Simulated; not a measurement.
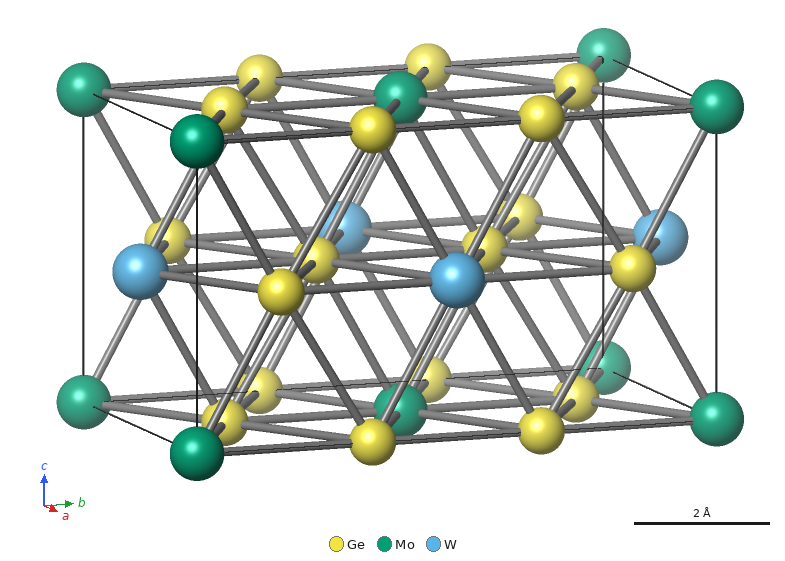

Shown here is a ball-and-stick view of the crystal, taken slightly off an axis. The wireframe shows the conventional unit cell. Cell: a = 4.72 Å, b = 8.29 Å, c = 4.72 Å, α = 90.00°, β = 90.00°, γ = 90.00°.

The model was built from a structure type filled with these elements by a generator (whether the compound takes this form wasn't checked). Earlier steps of the study, as a rule a relaxation of our own, may have changed the cell and positions, so they can lie some per cent off the listed ones. It was run through an electronic-structure code as a DFT input.

**Notes on the structure:**

The structure is one of Ge₄MoW. The symmetry is that of Cmmm (No. 65), on a base-centred orthorhombic lattice. One cell contains 8 Ge, 2 Mo, 2 W, 12 atoms in all. Coordination numbers (contacts within bonding distance): Ge 10, Mo 10 and W 10. Not all metal-metal contacts are counted.

The numbers come from an electronic-structure code, DFT r2SCAN, scalar-relativistic, plane waves, PAW, using E_cut = 500 eV, k-points about 0.17 Å⁻¹ apart, Gaussian smearing of 0.1 eV, no spin polarisation.

**Classify it as metallic or gapped, with the value.**

A metal: bands cross the Fermi level.

**Predict the Bader charges.**

Ge -0.19 e; Mo +0.41 e; W +0.35 e.

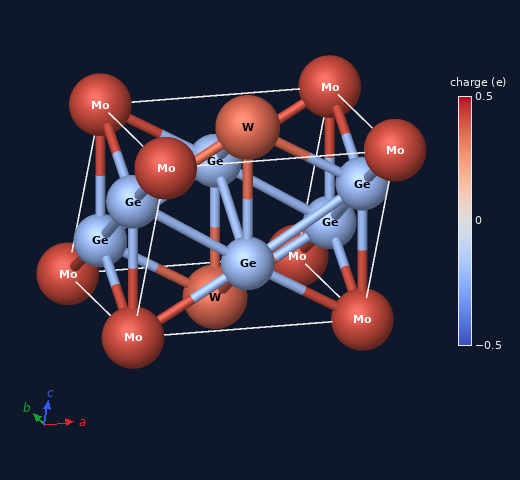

The atoms coloured by those charges. The run's cell of 6 atoms is drawn in a reduced setting, so axes and origin can differ from the first picture.

**Is this an equilibrium geometry for the method given?**

No. The largest force is 0.13 eV/Å, on Ge. The pressure is -4.2 GPa, so the cell would contract.

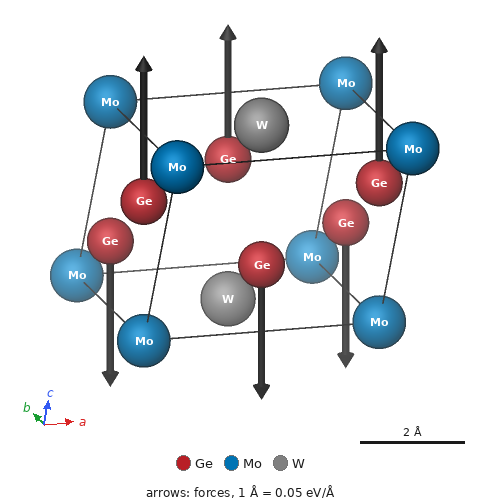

The forces as arrows. The run's cell of 6 atoms is drawn in a reduced setting, so axes and origin can differ from the first picture.

The r2SCAN single point behind this (6 atoms in its input) took 73 s on 4 threads of Arm Neoverse V2, with a peak memory of 1.5 GiB. Command: `dft run input.yaml --threads 4 --pin off --max-ram 8192MiB --backend cpu --events-out ev --progress --plain --runs-dir out`. The host was shared, and the program was a development build.
